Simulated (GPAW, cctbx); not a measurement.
# How the cutoff changes the density of CsCaH₃

CsCaH₃ in the cubic space group Pm3̄m, a = 4.637 Å. Three structure factors of the conventional cell, by PBE in GPAW, with cutoffs from 250 eV to 750 eV on a 5 × 5 × 5 mesh. The geometry is the one relaxed with PBE.

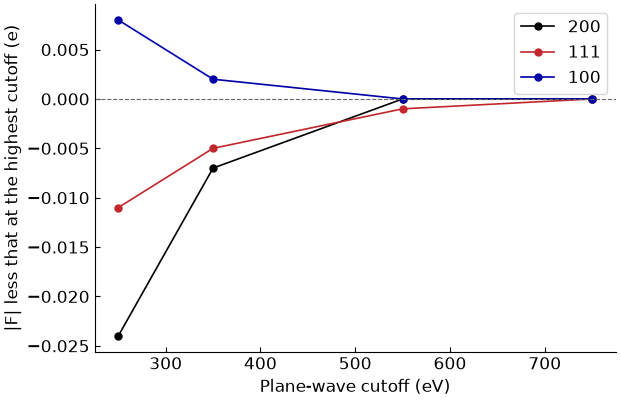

At 250 eV the worst of the three is off by 0.024 e from the last run. From 550 eV on, all three stay within 0.005 e of it. Bonding changes these structure factors by 0.74, 0.72 and 0.33 e, so even the coarsest run gives the change well.

Unless a measurement is named, the values are calculated.

What the underlying runs cost (CsCaH3), on shared hosts:

| program | run | level | atoms | k-mesh | cutoff | hardware | runs | wall time |
| --- | --- | --- | --- | --- | --- | --- | --- | --- |
| GPAW | SCF and density | PBE | 5 | 5×5×5 | 550 eV | 4 MPI ranks of AMD EPYC 7R13 (Zen 3) | 1 | 6.7 s |
| cctbx | structure factors | – | – | – | – | 1 thread of AMD EPYC 7R13 (Zen 3) | 4 | 0.27 to 1.2 s each |
| GPAW | SCF and density | PBE | 5 | 5×5×5 | 250 eV | 4 MPI ranks of AMD EPYC 7R13 (Zen 3) | 1 | 11 s |
| GPAW | SCF and density | PBE | 5 | 5×5×5 | 350 eV | 4 MPI ranks of AMD EPYC 7R13 (Zen 3) | 1 | 13 s |
| GPAW | SCF and density | PBE | 5 | 5×5×5 | 750 eV | 4 MPI ranks of AMD EPYC 7R13 (Zen 3) | 1 | 21 s |

Each time is that of one step. Some steps read the files of earlier runs, which need not all be listed here.
